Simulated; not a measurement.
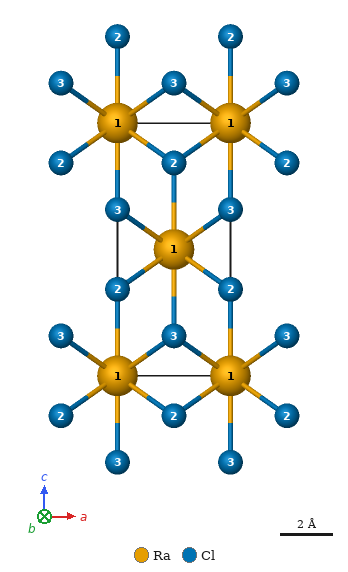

This is the input geometry for a relaxation of crystalline RaCl2 (built on the MoSi2 type) (coarse preliminary run). A ball-and-stick model of the conventional cell (2 times the calculation's cell), seen along the b axis. Lengths and directions refer to the drawn axes.

Case: volume 32.363 Å^3/atom.

These are results of DFT PBE, scalar-relativistic, plane waves, PAW, not measurements.

Input
```yaml
crystal:
  lattice:
    - [-2.2137973236, 2.2137973236, 4.9526870133]
    - [2.2137973236, -2.2137973236, 4.9526870133]
    - [2.2137973236, 2.2137973236, -4.9526870133]
  atoms:
    - { symbol: Ra, position: [0.0, 0.0, 0.0] }
    - { symbol: Cl, position: [0.3420278911, 0.3420278911, 0.0] }
    - { symbol: Cl, position: [0.6579721089, 0.6579721089, 0.0] }
basis:
  ecutwfc: 600
  ecutrho_ratio: 5
kpoints:
  mp_grid: { grid: [6, 6, 6] }
hamiltonian:
  xc: pbe
scf:
  occupations: { method: gaussian, width: 0.05 }
output:
  forces: true
  stress: true
  eigenvalues: true
relax:
  f_tol: 0.04
  max_steps: 40
  cell: { stress_tol: 0.4, fix: [volume] }
```

Where does the relaxation end?

Answer. The largest moves relative to the cell, 0.009 Å, are those of Cl2 and Cl3. Cl3 goes along +c. Ra stays in place. The drawn cell changes at constant volume: a = b 4.428 → 4.417 Å (−0.2 %), c 9.905 → 9.951 Å (+0.5 %). Some distances before and after: Ra1–Cl2 3.388 → 3.394 Å. The space group stays I4/mmm (No. 139). Over 1 accepted move (2 points after the start) the energy falls by 1.2 meV per cell of the calculation. The largest force component goes from 0.06 to 0.029 eV/Å. Pressure: −1.58 GPa at the start and −1.67 GPa at the end. At 1 point the geometry stayed and the basis and grid were re-selected for the new cell (energy shift of less than 0.05 meV per cell of the calculation at most each time). The run took about 50 core-seconds on a shared host.

Final geometry:

```xyz
3
Lattice="-2.2087 2.2087 4.9757 2.2087 -2.2087 4.9757 2.2087 2.2087 -4.9757" Properties=species:S:1:pos:R:3 pbc="T T T"
Ra    0.0000    0.0000    9.9513
Cl    0.0000    0.0000    3.3943
Cl    2.2087    2.2087    1.5814
```
